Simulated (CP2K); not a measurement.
# The N K edge of formamidine in the gas phase

The N K edge of one free molecule of formamidine (CH₄N₂), computed by linear-response time-dependent DFT in CP2K (PBE with 45 % exact exchange, aug-cc-pVTZ basis) at a relaxed geometry; the core level is corrected by the GW2X method. Each line is drawn as a Gaussian of 0.6 eV full width. Dashed lines mark the ionisation thresholds.

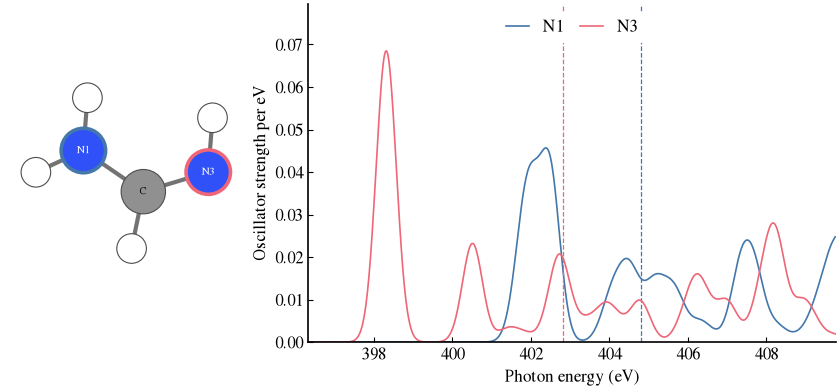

## Questions

1. Which N atom has its first maximum at the lowest photon energy?
2. How far apart are the first maxima of N3 and N1?

## Answers

1. N3 (bonded to C and H), at 398.3 eV.
2. 4.1 eV.

The level of N1 is the deepest: its ionisation energy, 404.8 eV, exceeds that of N3 by 2.0 eV. N 1s lines computed in this way usually lie within about 1 eV of measured ones; vibrations are left out. Past the threshold the finite basis replaces the continuum by separate lines, which shouldn't be read one by one.

Run time: 28 s on 2 threads of Arm Neoverse V2, shared host (CP2K, core-level spectrum, PBEh(45%), all-electron, CH4N2, 7 atoms, basis aug-cc-pVTZ).
